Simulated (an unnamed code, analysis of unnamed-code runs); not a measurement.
**V_Al under the (001) surface of MgAl2C2: energy against depth**

How does the energy of V_Al change with depth under the (001) face of MgAl2C2? Model: a cell of 90 host atoms with 1 Al taken out, a symmetric slab with vacuum.

Method: plane-wave PAW DFT, PBEsol; a slab with vacuum, neutral defects, in the unnamed code.

**1. The structure**

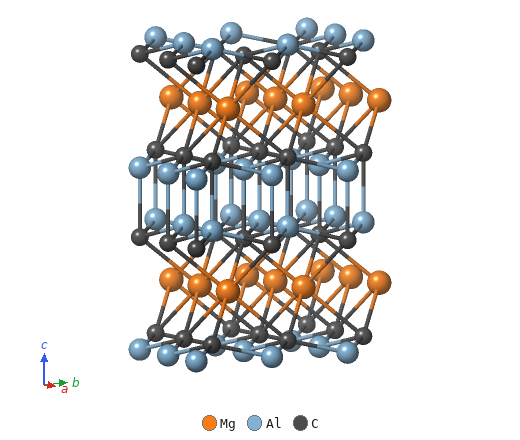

The cell as given, from the side, with the c axis up (magnesium orange, aluminium light blue, carbon dark grey).

The cell holds 89 atoms: 18 Mg, 35 Al and 36 C. Its edges and angles: a = 10.172 Å, b = 10.172 Å, c = 23.000 Å, α = 90.0°, β = 90.0°, γ = 120.0°. It derives from MgAl2C2 (space group P-3m1), repeated 3×3×1. Vacuum lies along c. Nearest the centre at fractional (0.444, 0.556, 0.712): C48 at 2.00 Å, C58 at 2.00 Å, C19 at 2.00 Å, Mg51 at 2.79 Å, Mg42 at 2.79 Å, Mg81 at 2.79 Å, Al84 at 3.39 Å, Al74 at 3.39 Å.

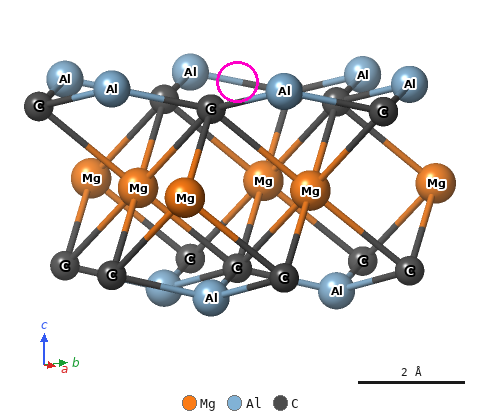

The atoms within 5 Å of the centre. A ring marks the centre wherever it is empty.

As a file:

```xyz
89
Lattice="10.1719 0.0000 0.0000 -5.0860 8.8092 0.0000 0.0000 0.0000 23.0000" Properties=species:S:1:pos:R:3
Mg   -0.0039    0.0046    8.6130
Mg   -0.0039    0.0046   14.3835
Al   -0.0039    1.9622   10.6311
Al    1.6915    0.9834    6.6183
Al   -0.0039    1.9622   16.3783
Al    1.6915    0.9834   12.3654
C     1.6915    0.9834   10.1723
C    -0.0038    1.9622    7.0311
C     1.6914    0.9834   15.9655
C    -0.0039    1.9622   12.8243
Mg   -1.6991    2.9410    8.6131
Mg   -1.6993    2.9410   14.3835
Al   -1.6992    4.8986   10.6311
Al   -0.0038    3.9198    6.6183
Al   -1.6993    4.8986   16.3783
Al   -0.0039    3.9198   12.3655
C    -0.0039    3.9198   10.1723
C    -1.6992    4.8986    7.0311
C    -0.0039    3.9198   15.9655
C    -1.6992    4.8986   12.8243
Mg   -3.3945    5.8774    8.6131
Mg   -3.3946    5.8774   14.3835
Al   -3.3945    7.8350   10.6311
Al   -1.6992    6.8562    6.6183
Al   -3.3946    7.8349   16.3783
Al   -1.6992    6.8562   12.3655
C    -1.6992    6.8562   10.1723
C    -3.3945    7.8350    7.0311
C    -1.6993    6.8562   15.9655
C    -3.3945    7.8350   12.8243
Mg    3.3868    0.0047    8.6130
Mg    3.3867    0.0046   14.3835
Al    3.3868    1.9622   10.6311
Al    5.0821    0.9834    6.6183
Al    3.3867    1.9622   16.3783
Al    5.0821    0.9834   12.3654
C     5.0821    0.9834   10.1723
C     3.3868    1.9622    7.0311
C     5.0821    0.9834   15.9655
C     3.3868    1.9622   12.8243
Mg    1.6915    2.9410    8.6131
Mg    1.6914    2.9410   14.3835
Al    1.6915    4.8986   10.6311
Al    3.3868    3.9198    6.6183
Al    3.3868    3.9198   12.3654
C     3.3868    3.9198   10.1723
C     1.6915    4.8986    7.0311
C     3.3867    3.9198   15.9655
C     1.6914    4.8986   12.8243
Mg   -0.0038    5.8774    8.6131
Mg   -0.0039    5.8774   14.3835
Al   -0.0039    7.8350   10.6311
Al    1.6915    6.8562    6.6183
Al   -0.0039    7.8350   16.3783
Al    1.6914    6.8562   12.3654
C     1.6914    6.8562   10.1723
C    -0.0038    7.8350    7.0311
C     1.6914    6.8562   15.9655
C    -0.0039    7.8350   12.8243
Mg    6.7774    0.0047    8.6131
Mg    6.7774    0.0045   14.3835
Al    6.7774    1.9622   10.6311
Al    8.4728    0.9834    6.6183
Al    6.7774    1.9622   16.3783
Al    8.4727    0.9834   12.3654
C     8.4728    0.9834   10.1723
C     6.7774    1.9622    7.0311
C     8.4727    0.9834   15.9655
C     6.7774    1.9622   12.8243
Mg    5.0822    2.9410    8.6131
Mg    5.0820    2.9410   14.3835
Al    5.0821    4.8986   10.6311
Al    6.7775    3.9198    6.6183
Al    5.0820    4.8986   16.3783
Al    6.7774    3.9198   12.3654
C     6.7774    3.9198   10.1723
C     5.0821    4.8986    7.0311
C     6.7774    3.9198   15.9655
C     5.0821    4.8986   12.8243
Mg    3.3868    5.8774    8.6130
Mg    3.3867    5.8774   14.3835
Al    3.3868    7.8350   10.6311
Al    5.0821    6.8562    6.6183
Al    3.3867    7.8349   16.3783
Al    5.0821    6.8562   12.3654
C     5.0821    6.8562   10.1723
C     3.3868    7.8350    7.0311
C     5.0820    6.8561   15.9655
C     3.3868    7.8350   12.8243
```

The cell's shortest repeat is 10.2 Å.

**2. The clean slab**

The slab is cut stoichiometric, symmetric and without a dipole, at the in-plane lattice of the database's bulk structure, and all its atoms relax. Miller indices refer to pymatgen's conventional standard cell, whose axes can be ordered otherwise than in the space-group symbol.

The input, slab/input.yaml:

```yaml
crystal:
  lattice:
    - [3.390646, 0.0, 0.0]
    - [-1.695323, 2.936386, 0.0]
    - [0.0, 0.0, 23.0]
  atoms:
    - { symbol: Mg, position: [0.0, 0.0, 0.3733975] }
    - { symbol: Mg, position: [0.0, 0.0, 0.6266025] }
    - { symbol: Al, position: [0.3333333, 0.6666667, 0.4620215] }
    - { symbol: Al, position: [0.6666667, 0.3333333, 0.2847734] }
    - { symbol: Al, position: [0.3333333, 0.6666667, 0.7152266] }
    - { symbol: Al, position: [0.6666667, 0.3333333, 0.5379785] }
    - { symbol: C, position: [0.6666667, 0.3333333, 0.4417831] }
    - { symbol: C, position: [0.3333333, 0.6666667, 0.3050119] }
    - { symbol: C, position: [0.6666667, 0.3333333, 0.6949881] }
    - { symbol: C, position: [0.3333333, 0.6666667, 0.5582169] }
basis:
  ecutwfc: 420
  xc_grid: 2
hamiltonian:
  xc: pbesol
kpoints:
  mp_grid: { grid: [3, 3, 1] }
scf:
  occupations: { method: fermi_dirac, width: 0.01 }
  max_iter: 100
relax:
  f_tol: 0.01
  max_steps: 100
  random_displacement: { amplitude: 0.03, seed: 9399 }
output:
  forces: true
  eigenvalues: true
```

Started as:

```sh
$ dft run input.yaml --threads 4 --pin off --max-ram 18841MiB --backend cpu --events-out ev --progress --plain --runs-dir out
```

Numbers of over 12 decimals in the logs are rounded to 6 here.

What it wrote:

```text
[... repeated set-up lines and file paths are left out, and long positions are rounded to six places ...]
The last accepted step is kept in <dir> (removed where the run ends without a failure and the disk answers)
Engine: dft, aarch64-unknown-linux-gnu
Pseudopotentials: kind: paw
Pseudopotential: Mg, paw, valence charge 10, recommended cutoff 420 eV (normal), Mg.paw
Pseudopotential: Al, paw, valence charge 3, recommended cutoff 420 eV (normal), Al.paw
Pseudopotential: C, paw, valence charge 4, recommended cutoff 420 eV (normal), C.paw
Functional definition: PBEsol
  exchange = pbesol_x
  correlation = pbesol_c
Crystal: 10 atoms, lattice volume = 228.994 Å³
Basis set: ecut = 420 eV, 4505 PW (Γ), exchange–correlation on 48×48×320 points (8 copies of the dense FFT grid, shifted against one another)
Bands: 34, of which v1, the nominal top of the filled ones, is band 24 counted from 1 (23 counted from 0)
Symmetry: 1 space group operations
k-points: 5 of 9 (time reversal used)
Non-local potential: Mg, projectors of the file, l = 0: 3, l = 1: 2, l = 2: 1
Non-local potential: Al, projectors of the file, l = 0: 2, l = 1: 2, l = 2: 1
Non-local potential: C, projectors of the file, l = 0: 2, l = 1: 2, l = 2: 1
PAW form: soft (Blöchl's): semilocal exchange-correlation on the pseudo side does not see the compensation charge
PAW frozen core: Mg, regenerated for the run's functional, and the local potential with it (the file was generated under x = pbe(κ = 0.804, μ = 0.219515), c = pbe(β = 0.066725))
PAW frozen core: Al, regenerated for the run's functional, and the local potential with it (the file was generated under x = pbe(κ = 0.804, μ = 0.219515), c = pbe(β = 0.066725))
PAW frozen core: C, regenerated for the run's functional, and the local potential with it (the file was generated under x = pbe(κ = 0.804, μ = 0.219515), c = pbe(β = 0.066725))
PAW one-centre angular grid: Mg, 110 points (default); XC on 64 Gauss nodes
PAW one-centre angular grid: Al, 110 points (default); XC on 64 Gauss nodes
PAW one-centre angular grid: C, 110 points (default); XC on 64 Gauss nodes
Initial density: superposition of atomic densities (neutral atoms: chi_scale 0, normalization atom), corrected by the library's trained network
Initial wavefunctions: pseudopotential atomic-orbital guess
Functional: x = pbesol(κ = 0.804, μ = 0.123457), c = pbesol(β = 0.046)
SCF iter   1: F=—  HF=-6907.124499 eV  |F-HF|=—  |Δ(HF+E_count)|=         —  Δρ=2.77e-3  dr2=9.78e-2  ethr=1.77e-3  ⟨swp⟩=8.4  Hψ=899  notcnv=0
preconditioner: auto → none  [insulator: Δε(μ)=1.221 eV  Ē_g=8.748 eV  σ=0.010 eV  W_gap=1.00  n_scr=14 (ndim 8)  ℏωp=13.9 eV  f_vac=0.410  D(μ)=0.00/eV (n_scr^D=0)  ε∞_Penn≈3.5]
[...]
relax step   1: F+E_penalty+E_count = -6907.11126848 eV  Δ(F+E_penalty+E_count) = +0.000e0 eV  max|allowed force component| = 5.605e-1 eV/Å  Δτ_max = 0.0000 Å  (9 SCF iters, dr2 threshold 2.50e-6 eV, accepted)
[...]
relax step   2: F+E_penalty+E_count = -6907.18638128 eV  Δ(F+E_penalty+E_count) = -7.511e-2 eV  max|allowed force component| = 2.891e-1 eV/Å  Δτ_max = 0.1059 Å  (8 SCF iters, dr2 threshold 1.96e-5 eV, accepted)
[...]
relax step   5: F+E_penalty+E_count = -6907.20908710 eV  Δ(F+E_penalty+E_count) = -2.063e-5 eV  max|allowed force component| = 2.546e-3 eV/Å  Δτ_max = 0.0017 Å  (7 SCF iters, accepted)
SCF converged after 7 iterations
Free energy (F): -6907.209087 eV
Harris-Foulkes:  -6907.209087 eV  (|F-HF|=1.69e-9)
Internal energy: -6907.209087 eV  (E = F + TS)
E sigma→0 (E₀):  -6907.209087 eV
Fermi energy:    3.171988 eV
--- Per-component energies (eV) ---
  E_band       = -836.692852
  E_kinetic    = 604.400817
  E_local      = -25180.953009  (includes V_loc(G=0)·N_el)
  E_nonlocal   = 337.509592
  E_hartree    = 11963.703563
  E_xc         = -408.113632
  E_vxc        = -431.434587  (∫ρ·V_xc dr)
  E_paw        = -2761.985991  (= ΣΔE_a)
  E_vpaw       = -93.628860  (= ΣTr[D̂ρ^β])
  E_aug_tail   = 0.000009  (compensation charges beyond the density's cutoff)
  E_ewald      = 8537.950882
  E_core_change = 0.278683  (= ΣΔE_core)
  E_smearing   = -0.000000  (= −TS)
  E_closure    = 0.000000  (closes the sum)
  Σ components = -6907.209087   (vs F -6907.209087, Δ=0.00e0)
--- Forces (eV/Å), atoms counted from 1 ---
  atom   1  Mg     0.00004070     0.00011740    -0.00184613
  atom   2  Mg     0.00010696    -0.00000885     0.00136964
  atom   3  Al    -0.00003089     0.00001873    -0.00163005
  atom   4  Al    -0.00024672    -0.00019104     0.00036737
  atom   5  Al     0.00014956    -0.00009657     0.00018155
  atom   6  Al     0.00015154     0.00006684    -0.00194135
  atom   7  C     -0.00000013     0.00010483     0.00254469
  atom   8  C     -0.00007209    -0.00003706     0.00106993
  atom   9  C     -0.00002411    -0.00008314    -0.00162680
  atom  10  C     -0.00007688     0.00010875     0.00149356
  max |Σ_I F_I| component: 1.76e-5 eV/Å
--- Band table (eV; the first three rows and the last of 5) ---
  k-point 0: bands = ["-72.4982", "-72.4963", "-39.4533", "-39.4514", [... 26 left out ...] "7.4025", "8.2982", "8.8383", "8.8383"]
  k-point 1: bands = ["-72.4976", "-72.4957", "-39.4518", "-39.4499", [... 26 left out ...] "7.2403", "7.7316", "7.8086", "8.5816"]
  [... further k-points left out ...]
--- Relaxed structure (5 steps of the walk, 5 accepted, 0 SCFs on fresh bases) ---
  F+E_penalty+E_count = -6907.20908710 eV   max|allowed force component| = 2.546e-3 eV/Å
  atoms:
    - { symbol: Mg, position: [-0.000322, 0.001559, 0.375215] }
    - { symbol: Mg, position: [-0.000408, 0.001576, 0.624639] }
    - { symbol: Al, position: [0.332962, 0.668209, 0.462661] }
    - { symbol: Al, position: [0.666411, 0.334932, 0.288785] }
    - { symbol: Al, position: [0.332925, 0.668272, 0.711068] }
    - { symbol: Al, position: [0.666280, 0.334876, 0.537195] }
    - { symbol: C, position: [0.666294, 0.334874, 0.443336] }
    - { symbol: C, position: [0.333076, 0.668265, 0.306375] }
    - { symbol: C, position: [0.666260, 0.334939, 0.693480] }
    - { symbol: C, position: [0.332948, 0.668208, 0.556506] }
```

Run time: 6.6 s. Hardware: 4 threads of Arm Neoverse V2, shared host; peak memory 0.49 GiB; 23 s of CPU time.

Relaxation path:

```csv
step,energy less that of the first step (eV),largest force component (eV/Å)
1,0.0000,0.5605
2,-0.0751,0.2891
3,-0.0966,0.1047
4,-0.0978,0.0151
5,-0.0978,0.0025
```

The atoms that moved most (Å, from the sites as typed, ahead of the random displacement, the mean shift of all atoms taken out):

```csv
atom,dx,dy,dz,length
Al4,0.000,0.000,0.094,0.094
Al5,0.000,0.000,-0.094,0.094
Mg1,0.000,0.000,0.044,0.044
Mg2,0.000,0.000,-0.043,0.043
C10,0.000,0.000,-0.038,0.038
C7,0.000,0.000,0.037,0.037
C8,0.000,0.000,0.033,0.033
C9,0.000,0.000,-0.033,0.033
```

With the common shift taken out, atoms move by up to 0.09 Å from the bulk-cut sites, and by up to 0.09 Å along the normal.

On a dense mesh the slab's energy differs by 84 meV an atom, so the supercells take one more k-point along each vector.

**3. Does the supercell reconstruct?**

The clean supercell is relaxed from displaced atoms, since a reconstruction that only the larger cell allows would otherwise be counted to the defect.

The input, pristine.relax/input.yaml:

```yaml
crystal:
  lattice:
    - [10.171938, 0.0, 0.0]
    - [-5.085969, 8.809158, 0.0]
    - [0.0, 0.0, 23.0]
  atoms:
    - { symbol: Mg, position: [-0.00010725, 0.00051955, 0.37521518] }
    - { symbol: Mg, position: [-0.00013587, 0.00052519, 0.62463888] }
    - { symbol: Al, position: [0.11098728, 0.22273624, 0.46266078] }
    - { symbol: Al, position: [0.22213697, 0.11164408, 0.28878472] }
[... 80 atom lines left out ...]
    - { symbol: Al, position: [0.77764152, 0.88942385, 0.71106757] }
    - { symbol: Al, position: [0.88875991, 0.77829214, 0.53719508] }
    - { symbol: C, position: [0.88876472, 0.77829119, 0.44333556] }
    - { symbol: C, position: [0.77769213, 0.88942152, 0.30637515] }
    - { symbol: C, position: [0.88875343, 0.77831311, 0.69348014] }
    - { symbol: C, position: [0.77764922, 0.8894026, 0.55650591] }
basis:
  ecutwfc: 420
  xc_grid: 2
hamiltonian:
  xc: pbesol
kpoints:
  mp_grid: { grid: [2, 2, 1] }
scf:
  occupations: { method: fermi_dirac, width: 0.01 }
  max_iter: 100
output:
  forces: true
relax:
  f_tol: 0.015
  max_steps: 80
  random_displacement: { amplitude: 0.05, seed: 9408 }
```

What it wrote:

```text
[...]
Crystal: 90 atoms, lattice volume = 2060.943 Å³
Basis set: ecut = 420 eV, 40121 PW (Γ), exchange–correlation on 144×144×320 points (8 copies of the dense FFT grid, shifted against one another)
Bands: 306, of which v1, the nominal top of the filled ones, is band 216 counted from 1 (215 counted from 0)
Symmetry: 1 space group operations
k-points: 4
[...]
SCF iter   1: F=—  HF=-62171.212847 eV  |F-HF|=—  |Δ(HF+E_count)|=         —  Δρ=5.44e-3  dr2=1.88e0  ethr=1.77e-3  ⟨swp⟩=7.0  Hψ=5446  notcnv=0  defer=251
[...]
SCF iter   7: F=-62170.883256 eV  HF=-62170.883257 eV  |F-HF|=2.27e-7  |Δ(HF+E_count)|=   4.50e-6  Δρ=1.07e-5  dr2=4.31e-6  ethr=1.30e-9  ⟨swp⟩=3.0  Hψ=4105  notcnv=0
SCF 1 converged in 7 iterations: F = -62170.883256 eV  dr2 = 4.31e-6
[...]
- { symbol: C, position: [0.222487, 0.445189, 0.694131] }
    - { symbol: C, position: [0.111380, 0.556300, 0.557556] }
    - { symbol: Mg, position: [0.000278, 0.667416, 0.374461] }
    - { symbol: Mg, position: [0.000260, 0.667409, 0.625349] }
[...]
- { symbol: Mg, position: [0.333610, 0.000751, 0.374460] }
    - { symbol: Mg, position: [0.333598, 0.000742, 0.625349] }
[...]
- { symbol: Mg, position: [0.666945, 0.334082, 0.374462] }
    - { symbol: Mg, position: [0.666927, 0.334075, 0.625350] }
[...]
- { symbol: Mg, position: [0.666940, 0.667414, 0.374459] }
    - { symbol: Mg, position: [0.666933, 0.667411, 0.625347] }
    - { symbol: Al, position: [0.778048, 0.889635, 0.462201] }
    - { symbol: Al, position: [0.889165, 0.778526, 0.287733] }
    - { symbol: Al, position: [0.778041, 0.889631, 0.712079] }
    - { symbol: Al, position: [0.889160, 0.778526, 0.537606] }
    - { symbol: C, position: [0.889162, 0.778526, 0.442255] }
    - { symbol: C, position: [0.778054, 0.889637, 0.305681] }
    - { symbol: C, position: [0.889153, 0.778520, 0.694132] }
    - { symbol: C, position: [0.778047, 0.889634, 0.557557] }
[key lines of the parts left out:]
SCF converged after 5 iterations
Free energy (F): -62172.381495 eV
Fermi energy:    3.117318 eV
```

Run time: 3.4 min. Hardware: 4 threads; peak memory 10 GiB; 13 min of CPU time.

Atoms end at most 0.02 Å from the small cell's positions, so the small cell's structure is at least a local minimum.

[end of part 1 of 3]

[Logs are printed without paths, hosts, clocks, repeated set-up lines and the standing remarks that a program may print on its own settings, such as how far it seeks lower states.]

[Hosts, paths, dates, database ids (printed as entryN), source tags and the programs' standing remarks are cut or masked in the printed files.]

[Maps of the electrostatic potential energy from the unnamed code leave out the sawtooth potential of an applied field or a dipole correction, so their vacuum need not be flat.]
